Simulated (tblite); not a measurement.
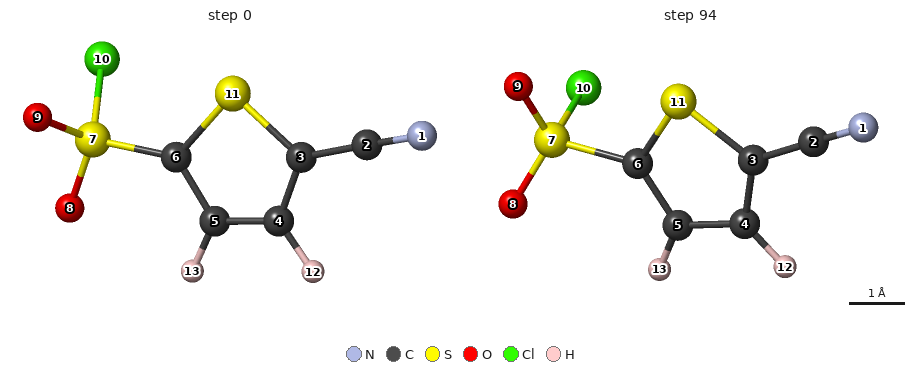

The structure of C5H2ClNO2S2 before (left) and after (right) a relaxation, at one scale.

A ball-and-stick model, seen at a tilt.

All numbers below come from tblite 0.8.0, GFN2-xTB geometry optimisation, gas phase. 

What changed between the two?

Answer. After 94 geometry steps the energy has fallen by 1.235 eV. The atom that moves furthest after the best rigid fit is O9 (0.68 Å). Largest moves by element: O 0.68 Å, Cl 0.66 Å, H 0.38 Å, N 0.38 Å, S 0.36 Å, C 0.25 Å. Some distances before and after: C6–S11 1.807 → 1.705 Å, S7–O9 1.515 → 1.423 Å, S7–O8 1.494 → 1.423 Å, C4–C5 1.333 → 1.403 Å. Among the angles between lasting bonds that change: C6–S7–Cl10 112.1° → 100.6°, C5–C6–S11 103.1° → 114.4°, S7–C6–S11 127.6° → 117.3°. Among other motions, torsion angles change about C6–S7 by about 35°.
